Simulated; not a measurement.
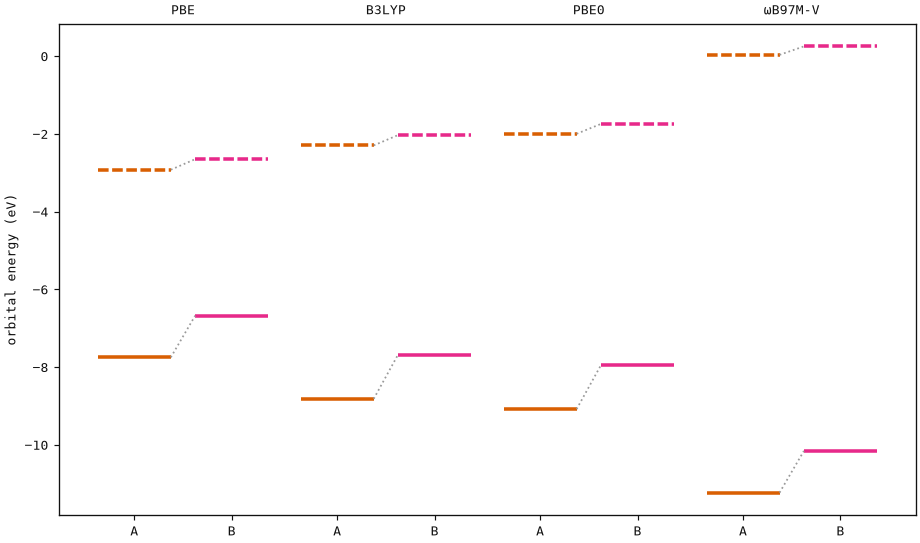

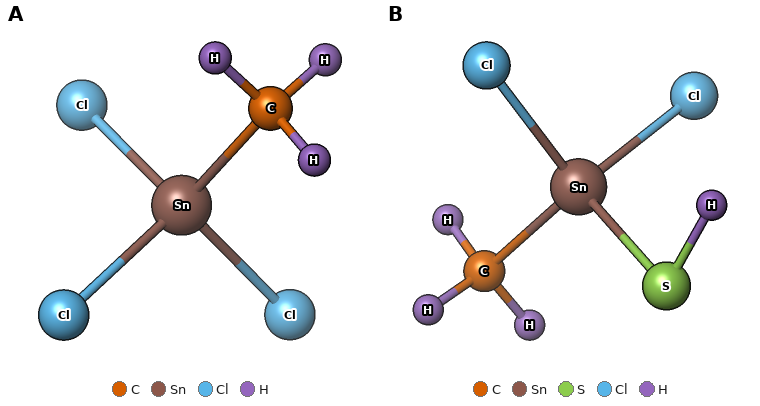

One change: A, CH₃Cl₃Sn (SMILES [CH3][Sn]([Cl])([Cl])[Cl]), becomes B, CH₄Cl₂SSn (SMILES [CH3][Sn]([SH])([Cl])[Cl]). Cl on Sn is replaced by SH. HOMO (solid) and LUMO (dashed) computed in def2-TZVPP at PBE0-D4/def2-TZVP geometries, both minima by their frequencies, gas phase. Empty levels above zero depend strongly on the basis.

### What does the change do to HOMO and LUMO?

PBE: the HOMO rises by 1.07 eV, the LUMO rises by 0.27 eV, and the separation goes from 4.83 to 4.03 eV. B3LYP: the HOMO rises by 1.14 eV, the LUMO rises by 0.27 eV, and the separation goes from 6.52 to 5.65 eV. PBE0: the HOMO rises by 1.13 eV, the LUMO rises by 0.25 eV, and the separation goes from 7.08 to 6.21 eV. ωB97M-V: the HOMO rises by 1.07 eV, the LUMO rises by 0.22 eV, and the separation goes from 11.27 to 10.41 eV.

### Do the functionals agree on the effect?

They agree on the direction for both levels; the HOMO shift lies between 1.07 and 1.14 eV and the LUMO shift between 0.22 and 0.27 eV, while the separations themselves differ by up to 6.4 eV between functionals.

Caveats: core potentials past krypton; spin-orbit coupling is left out, and with Sn it can shift these values.
